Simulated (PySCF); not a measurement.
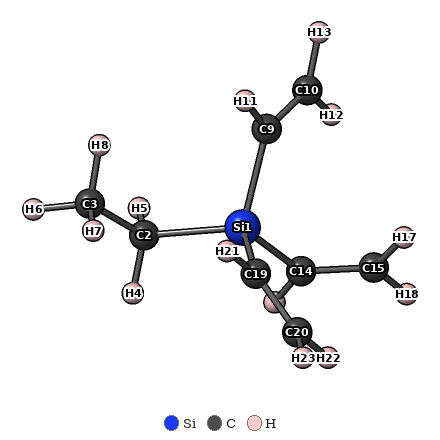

C₈H₁₄Si, SMILES C=C[Si](C=C)(C=C)CC. Vertical core-electron binding energies by ΔSCF (SCAN, pcX-2 on the ionised atom, pcseg-1 elsewhere, spin-free X2C; PySCF, at a PBE0-D3(BJ)/def2-SVP geometry (no frequency check)), gas phase, against the vacuum level. One atom of each kind was ionised; within a panel, areas follow the number of like atoms, Gaussians of 0.6 eV full width. Only the regions named are shown. Lines closer than the width merge in the curve. The order of lines from different atoms under 0.3 eV apart is within the error of the method.

**Predict the C 1s photoelectron lines.**

```
level          atoms  binding energy (eV)
 C 1s             C3                290.4
 C 1s  C10, C15, C20                290.0
 C 1s             C2                289.7
 C 1s   C9, C14, C19                289.7
```

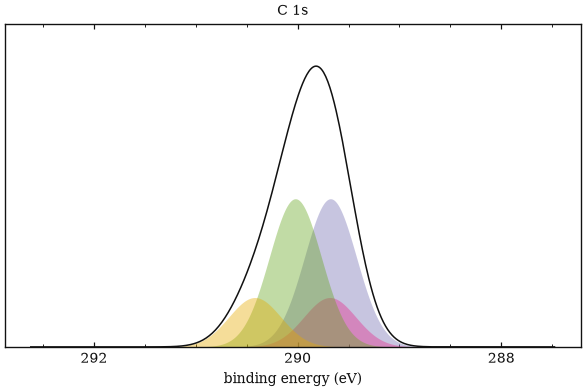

Note: one conformer of a flexible molecule.

Run time: the PySCF run behind this (23 atoms in its input) needed 56 s of wall time on 2 threads of Intel Xeon 6975P-C, with a peak memory of 1.1 GiB. The host was shared, so the time is rough.
